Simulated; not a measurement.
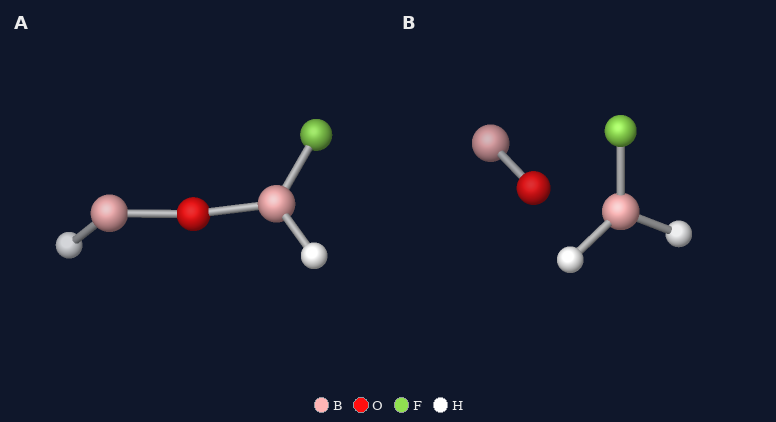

2 stationary structures of one formula. State: neutral, doublet. Geometries: PBE0-D4/def2-TZVP. Electronic energies: UHF-CCSD(T) (frozen core)/def2-TZVPP, without zero-point energy. No frequency run is at hand to confirm each as a minimum.

Question: Which structure is the most stable?

Answer: A is lowest (C1); B lies 41.2 kcal/mol above it (Cs).

Give E(B) − E(A) in kcal/mol at these levels too: PBE-D4/def2-TZVPP; B3LYP-D4/def2-TZVPP; PBE0-D4/def2-TZVP; ωB97M-V/def2-TZVPP; UHF-CCSD(T) (frozen core)/def2-TZVPP; PBE0-D4/def2-TZVPP; r2SCAN-D4/def2-TZVPP.

```tsv
level	E(B) − E(A) (kcal/mol)
PBE-D4/def2-TZVPP	+45.6
B3LYP-D4/def2-TZVPP	+45.7
PBE0-D4/def2-TZVP	+48.1
ωB97M-V/def2-TZVPP	+45.1
UHF-CCSD(T) (frozen core)/def2-TZVPP	+41.2
PBE0-D4/def2-TZVPP	+48.2
r2SCAN-D4/def2-TZVPP	+46.3
```

Cost: 14 timed runs behind this (inputs of 6 atoms) took 2.1 to 86 s of wall time each (median 4.4 s), on 2 threads of Arm Neoverse V1. The hosts were shared, so the times are rough. The program was a development build.
